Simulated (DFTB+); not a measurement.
Excited-state calculation of C4H3O (charge +1)

- system: C4H3O, charge +1, SMILES C#CCC#[O+]
- method: DFTB2, R-SCC (DFTB+ 25.1)

The geometry comes from this level: GFN2-xTB.

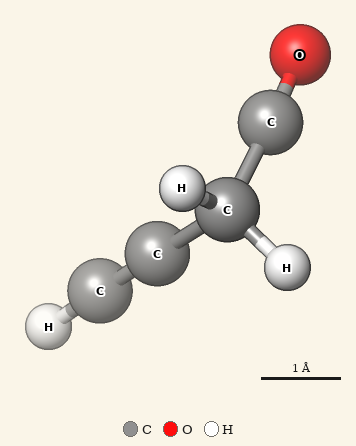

Figure 1. The structure (ball-and-stick view, seen at a tilt).

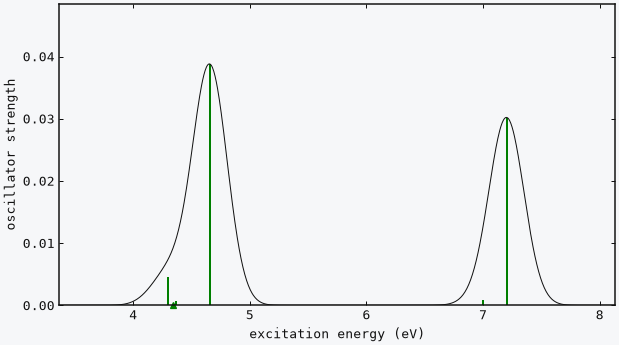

Figure 2. Computed excitations as sticks (degenerate states added up, dark ones marked on the axis), with a Gaussian envelope of 0.35 eV full width at half maximum, scaled to the tallest. Of the 6 states the lowest lies at 4.30 eV (f = 0.005); the strongest line is at 4.66 eV, or 266 nm (f = 0.039).

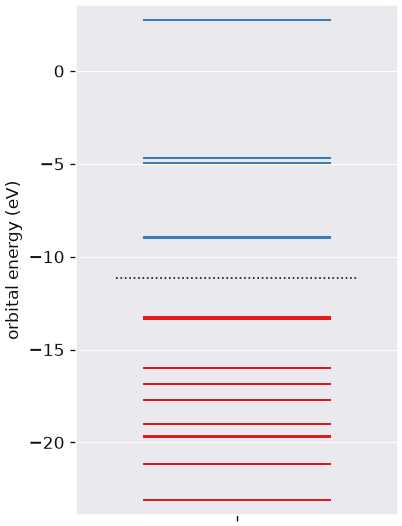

Figure 3. Orbital energies near the frontier; the dotted line parts filled from empty levels, and levels within 0.02 eV of each other stand side by side. Highest filled −13.27 eV, lowest empty −9.02 eV, 4.25 eV apart.

The input and output of the run follow.

Input file (dftb_in.hsd):
```
Geometry = GenFormat {
  8 C
  C O H
     1  1     -0.399770      1.497460      1.121490
     2  1     -0.108400      0.465960      0.589360
     3  1      0.254850     -0.816690     -0.037860
     4  1      0.088810     -0.562940     -1.392440
     5  2     -0.078330     -0.251430     -2.450760
     6  3     -0.646550      2.384550      1.636310
     7  3     -0.402470     -1.624940      0.320800
     8  3      1.291850     -1.091970      0.213100
}

Hamiltonian = DFTB {
  SCC = Yes
  SlaterKosterFiles = Type2FileNames {
    Prefix = "slakos/"
    Separator = ""
    Suffix = ".spl"
    LowerCaseTypeName = Yes
  }
  MaxAngularMomentum = {
    C = "p"
    O = "p"
    H = "s"
  }
  Charge = 1
  SCCTolerance = 1e-08
}

ExcitedState = {
  Casida = {
    NrOfExcitations = 6
    Symmetry = Singlet
    Diagonaliser = Arpack {}
  }
}

Options = {
  WriteResultsTag = Yes
}

InputVersion = 25.1
```

Command:
```bash
dftb+ > run.log
```

Log:
```
|  DFTB+ development version (commit: a23bfb2)

Reading input file 'dftb_in.hsd'
Parser version: 14

--------------------------------------------------------------------------------
Reading SK-files:
./slakos/cc.spl
./slakos/co.spl
./slakos/ch.spl
./slakos/oo.spl
./slakos/oh.spl
./slakos/hh.spl
Done.

Processed input in HSD format written to 'dftb_pin.hsd'

Starting initialization...
--------------------------------------------------------------------------------
WARNING!
-> Dipole printed for a charged system : origin dependent quantity
OpenMP threads:              1
Chosen random seed:          12953069
Current stacksize:           unlimited
Mode:                        Static calculation
Self consistent charges:     Yes
SCC-tolerance:                 0.100000E-07
Max. scc iterations:                    100
Shell resolved Hubbard:      No
Spin polarisation:           No
Nr. of up electrons:            12.000000
Nr. of down electrons:          12.000000
Periodic boundaries:         No
Electronic solver:           Relatively robust
Casida solver:               Arpack
Mixer:                       Broyden mixer
Mixing parameter:                  0.200000
Nr. of chrg. vec. in memory:            100
Max. SCC-cycles:                        100
Electronic temperature:              0.100000E-07 H      0.272114E-06 eV
Initial charges:             Set automatically (system chrg:   0.100E+01)
Included shells:             C:  s, p
                             O:  s, p
                             H:  s
Extra options:
                             Mulliken analysis

--------------------------------------------------------------------------------

***  Geometry step: 0

 iSCC Total electronic   Diff electronic      SCC error
    1   -0.11475568E+02    0.00000000E+00    0.63762572E+00
    2   -0.11489641E+02   -0.11475568E+02    0.41418749E+00
    3   -0.11500029E+02   -0.14072933E-01    0.79870394E-01
    4   -0.11500375E+02   -0.10388506E-01    0.17669096E-01
    5   -0.11500400E+02   -0.34562542E-03    0.12013962E-01
    6   -0.11500407E+02   -0.25009830E-04    0.24140279E-02
    7   -0.11500407E+02   -0.68796051E-05    0.23523772E-03
    8   -0.11500407E+02   -0.48538945E-06    0.14559339E-03
    9   -0.11500407E+02   -0.52792153E-08    0.13917326E-04
   10   -0.11500407E+02   -0.69293193E-09    0.58282325E-05
   11   -0.11500407E+02   -0.88480334E-11    0.27194358E-08

Total Energy:                      -10.9320925127 H         -297.4774 eV
Extrapolated to 0K:                -10.9320925127 H         -297.4774 eV
Total Mermin free energy:          -10.9320925127 H         -297.4774 eV
Force related energy:              -10.9320925127 H         -297.4774 eV

--------------------------------------------------------------------------------
--------------------------------------------------------------------------------
SCC                                    +       0.00 ( 51.2%)       0.01 ( 76.5%)
--------------------------------------------------------------------------------
Missing                                +       0.00 ( 48.8%)       0.00 ( 23.5%)
Total                                  =       0.01 (100.0%)       0.02 (100.0%)
--------------------------------------------------------------------------------
```

File detailed.out:
```
Fermi distribution function

Calculation with static geometry

********************************************************************************
 iSCC Total electronic   Diff electronic      SCC error
   11   -0.11500407E+02   -0.88480334E-11    0.27194358E-08
********************************************************************************

 Total charge:     1.00000000

 Atomic gross charges (e)
 Atom           Charge
    1      -0.05314374
    2      -0.10092293
    3      -0.03634144
    4       0.54020069
    5       0.07046162
    6       0.22271666
    7       0.17854780
    8       0.17848135

Nr. of electrons (up):     24.00000000
Atom populations (up)
 Atom       Population
    1       4.05314374
    2       4.10092293
    3       4.03634144
    4       3.45979931
    5       5.92953838
    6       0.77728334
    7       0.82145220
    8       0.82151865

l-shell populations (up)
 Atom Sh.   l       Population
    1   1   0       1.25481898
    1   2   1       2.79832476
    2   1   0       1.17325785
    2   2   1       2.92766509
    3   1   0       1.19108980
    3   2   1       2.84525164
    4   1   0       1.15309053
    4   2   1       2.30670878
    5   1   0       1.71093347
    5   2   1       4.21860491
    6   1   0       0.77728334
    7   1   0       0.82145220
    8   1   0       0.82151865

Orbital populations (up)
 Atom Sh.   l   m       Population  Label
    1   1   0   0       1.25481898  s
    1   2   1  -1       0.92294179  p_y
    1   2   1   0       0.92702862  p_z
    1   2   1   1       0.94835435  p_x
    2   1   0   0       1.17325785  s
    2   2   1  -1       0.88636660  p_y
    2   2   1   0       0.99543914  p_z
    2   2   1   1       1.04585934  p_x
    3   1   0   0       1.19108980  s
    3   2   1  -1       0.97805871  p_y
    3   2   1   0       0.84793957  p_z
    3   2   1   1       1.01925336  p_x
    4   1   0   0       1.15309053  s
    4   2   1  -1       0.74127479  p_y
    4   2   1   0       0.83329381  p_z
    4   2   1   1       0.73214018  p_x
    5   1   0   0       1.71093347  s
    5   2   1  -1       1.38479047  p_y
    5   2   1   0       1.46029929  p_z
    5   2   1   1       1.37351515  p_x
    6   1   0   0       0.77728334  s
    7   1   0   0       0.82145220  s
    8   1   0   0       0.82151865  s

Fermi level:                        -0.4094624420 H          -11.1420 eV
Band energy:                       -17.6584679544 H         -480.5114 eV
TS:                                  0.0000000000 H            0.0000 eV
Band free energy (E-TS):           -17.6584679544 H         -480.5114 eV
Extrapolated E(0K):                -17.6584679544 H         -480.5114 eV
Input / Output electrons (q):     24.0000000000     24.0000000000

Energy H0:                         -11.6437023858 H         -316.8413 eV
Energy SCC:                          0.1432949529 H            3.8993 eV
Total Electronic energy:           -11.5004074329 H         -312.9420 eV
Repulsive energy:                    0.5683149203 H           15.4646 eV
Total energy:                      -10.9320925127 H         -297.4774 eV
Extrapolated to 0:                 -10.9320925127 H         -297.4774 eV
Total Mermin free energy:          -10.9320925127 H         -297.4774 eV
Force related energy:              -10.9320925127 H         -297.4774 eV

Non-constrained calculation

SCC converged

Warning: dipole moment is not defined absolutely!
Dipole moment:    0.15135422   -0.70428284   -1.10140750 au
Dipole moment:    0.38470408   -1.79010857   -2.79949886 Debye
```

File band.out:
```
 KPT            1  SPIN            1  KWEIGHT    1.0000000000000000
     1    -34.5073  2.00000
     2    -25.8506  2.00000
     3    -23.1177  2.00000
     4    -21.1838  2.00000
     5    -19.7342  2.00000
     6    -19.6608  2.00000
     7    -18.9817  2.00000
     8    -17.6974  2.00000
     9    -16.8735  2.00000
    10    -16.0051  2.00000
    11    -13.3766  2.00000
    12    -13.2670  2.00000
    13     -9.0171  0.00000
    14     -8.9257  0.00000
    15     -4.9626  0.00000
    16     -4.7074  0.00000
    17      2.7584  0.00000
    18      2.9581  0.00000
    19      4.6127  0.00000
    20      6.2687  0.00000
    21      9.5467  0.00000
    22     47.0206  0.00000
    23     49.6503  0.00000
```

Key numbers:

| quantity | value |
| --- | --- |
| outcome | converged |
| Mermin free energy | −10.932093 hartree |
| basis functions | 23 |
| HOMO | −13.27 eV |
| LUMO | −9.02 eV |
| lowest excitation | 4.30 eV |
| hardware | 1 thread of AMD EPYC (Zen 5), 32 GiB of memory available, shared host |
| peak memory | 0.073 GiB |

Notes:

Settings noted for this run: roots.

The DFTB+ run behind this (8 atoms in its input) took 0.06 s of wall time on one thread of AMD EPYC 9R45 (Zen 5). The machine was shared with other jobs, which can slow a run.
